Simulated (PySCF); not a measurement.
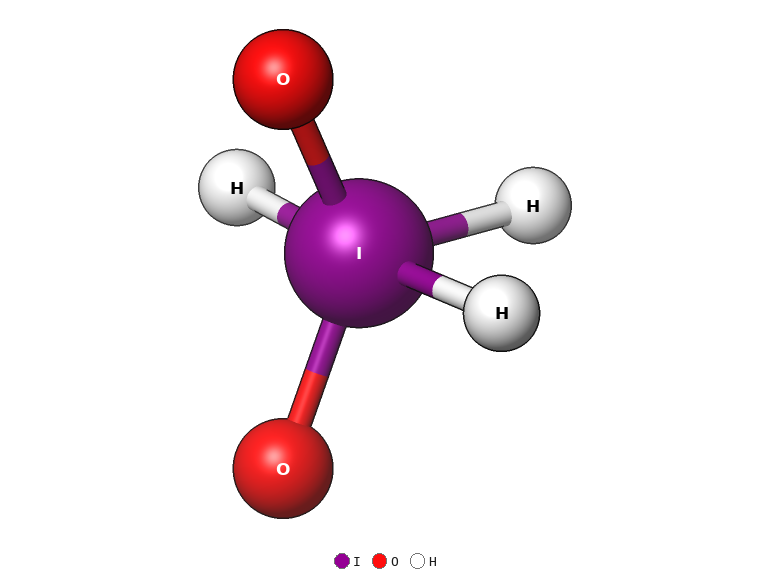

A ball-and-stick model of a molecule.

The geometry was computed by an optimisation with PBE0/def2-TZVP with core potentials.

**What is the molecular formula?**

H3IO2, 6 atoms: 3 hydrogen, 1 iodine and 2 oxygen.

**Count the bonded pairs by element.**

3 I–H, 2 I–O. Sticks follow a distance rule.

**How many atoms are distinct by symmetry?**

4: 1 I, 2 O, 1 H, 2 H.

**What is the point group of this geometry?**

C2v.

The parts below concern this one geometry. Atoms keep their numbers from picture to picture.

### Electronic properties

Properties computed with RKS-based PBE0, I def2-TZVP with ECP28, O def2-TZVP, H def2-TZVP; scalar-relativistic core potentials; density fitting (PySCF 2.14.0).

Computed properties:

- dipole moment: 3.60 D
- HOMO energy (Kohn–Sham orbital): −8.50 eV
- LUMO energy (Kohn–Sham orbital): −2.63 eV
- HOMO–LUMO gap: 5.87 eV
- mean static polarisability: 45.7 bohr³
- ideal-gas entropy at 298 K (rigid rotor, harmonic): 283.5 J/(mol K)
- harmonic zero-point energy: 75.7 kJ/mol

### Vibrations

Harmonic vibrations computed with RKS-based PBE0, I def2-TZVP with ECP28, O def2-TZVP, H def2-TZVP; scalar-relativistic core potentials; density fitting (PySCF 2.14.0) at a stationary point of the same level.

**List the wavenumbers.**

12 modes: 186, 531, 552, 844, 868, 894, 904, 922, 1140, 1909, 1927, 1978 cm⁻¹.

### Charges

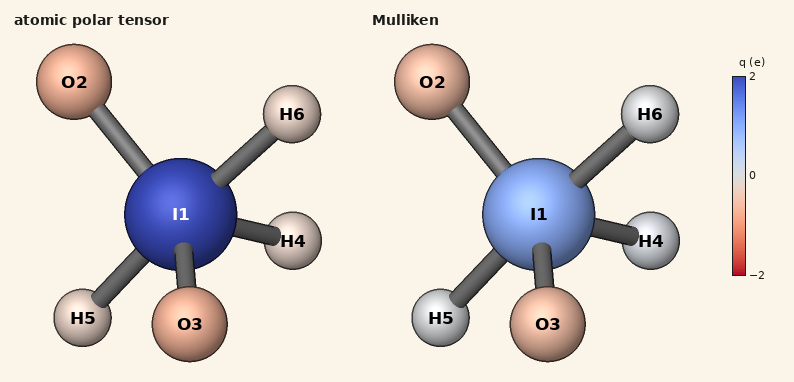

Atomic charges of one calculation by 2 schemes, on one colour scale. Computed with PBE0/def2-TZVP, core potentials on I (PySCF 2.14.0).

**Which scheme gives the most polar picture (largest mean size of the charges)?**

The atomic polar tensor charges are the largest in size here.

**On which atom do the schemes disagree most?**

On I1 (from 0.98 to 2.00 e).

List the charges (e), one line for each set of equivalent atoms.

```
  atom  atomic polar tensor  Mulliken
    I1                 2.00      0.98
O2, O3                −0.68     −0.55
    H4                −0.19      0.07
H5, H6                −0.22      0.03
```

### Thermal motion

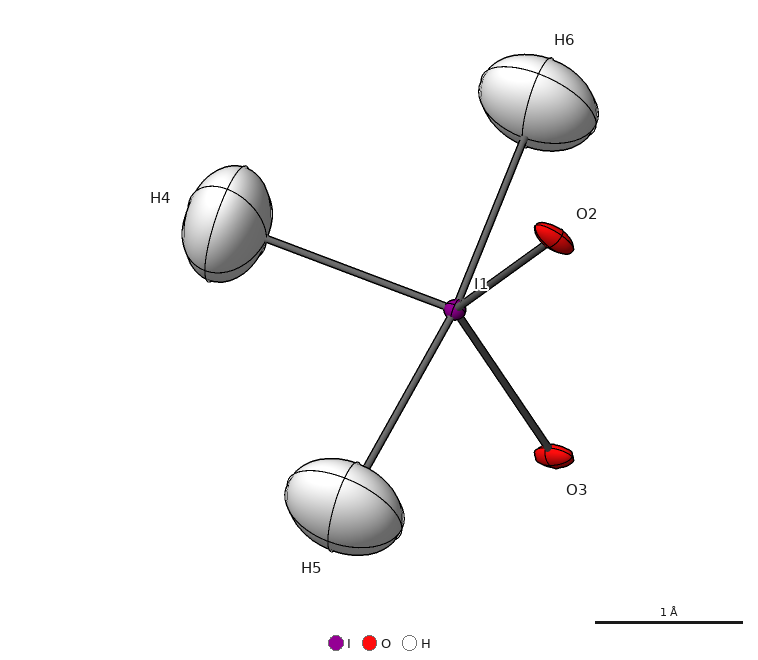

Displacement ellipsoids at the 50 % level, enlarged 2 times, from the internal vibrations of the free molecule (harmonic, no overall translation or rotation; no half-axis is drawn under 0.075 Å). Vibrations computed with RKS-based PBE0, I def2-TZVP with ECP28, O def2-TZVP, H def2-TZVP; scalar-relativistic core potentials; density fitting (PySCF 2.14.0). Temperature: 100 K.

**Which atom has the largest mean-square displacement?**

H4, with U_eq = 0.0172 Å².

**Does H4 move more along its bond or across it?**

Across it: the root-mean-square amplitude is 0.094 Å along the bond and up to 0.165 Å across, since bending and torsion are softer than stretching.

List U_eq and the three principal root-mean-square amplitudes for each kind of atom.

```json
{"atom": "I1", "U_eq (Å²)": "0.00006", "rms amplitudes (Å)": "0.005, 0.005, 0.011"}
{"atom": "O2, O3", "U_eq (Å²)": "0.0014", "rms amplitudes (Å)": "0.018, 0.033, 0.053"}
{"atom": "H4", "U_eq (Å²)": "0.0172", "rms amplitudes (Å)": "0.094, 0.125, 0.165"}
{"atom": "H5, H6", "U_eq (Å²)": "0.0154", "rms amplitudes (Å)": "0.093, 0.137, 0.138"}
```

Mulliken values depend strongly on the basis set and can even reverse the polarity of a bond.

Time and hardware: the PySCF run behind this (6 atoms in its input) took 51 s of wall time on 4 threads (processor not recorded).
